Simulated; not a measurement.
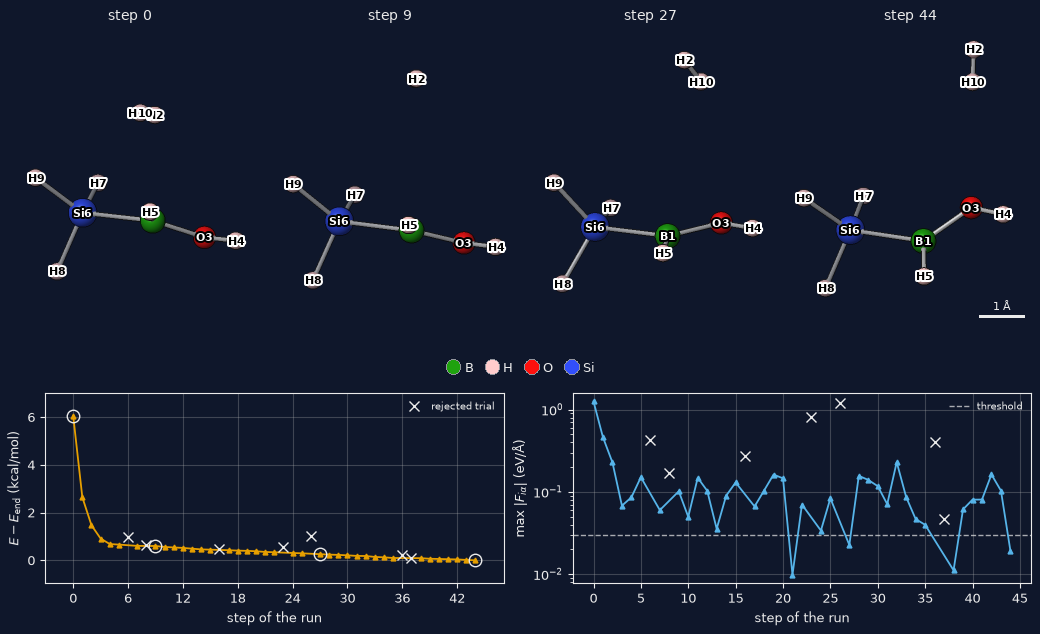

Frames of a relaxation of BSiH$_{7}$O, marked on the history of the run. The picture is a ball-and-stick view, seen from a free direction.

The run was meant to prepare an end point of a later path (reaction) calculation, from a guessed geometry; whether the relaxed structure still is that end point isn't judged here.

The calculation used RHF/def2-SVP. (no spin polarisation; force threshold 0.03 eV/Å; at most 50 steps)

Q: Describe the path.

A: The largest move after the best rigid fit is that of H2, 1.77 Å. By element the largest moves are H 1.77 Å, O 0.80 Å, B 0.51 Å, Si 0.48 Å. Near-neighbour distances that change, for instance: B1–Si6 1.983 → 2.051 Å, H2–H10 0.710 → 0.747 Å, Si6–H9 1.485 → 1.489 Å. Among other motions, groups turn about B1–Si6 by about 55°. Over 37 accepted moves (44 points after the start) the energy falls by 6.05 kcal/mol. Largest force component: 1.3 eV/Å at the start, 0.019 eV/Å at the end. The line search rejected the trial steps at points 6, 8, 16, 23, 26, 36, 37 of the run, counted from 0. The forces were under the threshold at step 21 (counted from 0), but the run went on from there. From step 0 to 9: H atoms move most (0.85 Å), energy −5.45 kcal/mol. From step 9 to 27: H5 moves most (0.65 Å), energy −0.34 kcal/mol. From step 27 to 44: H2 moves most (0.76 Å), energy −0.26 kcal/mol.

Limits of the set-up: the start holds two separate molecules, 2.4 Å apart at their closest, whose relative position is a soft coordinate and is computed without a dispersion correction; Hartree-Fock leaves out electron correlation.

The run behind this (10 atoms in its input) took 57 s of wall time on one thread of Arm Neoverse V2, with a peak memory of 0.13 GiB. Command: `dft run input.yaml --threads 1 --pin off --max-ram 2048MiB --backend cpu --events-out ev --progress --plain --runs-dir out`. The host was shared, so the time is rough. The program was a development build.
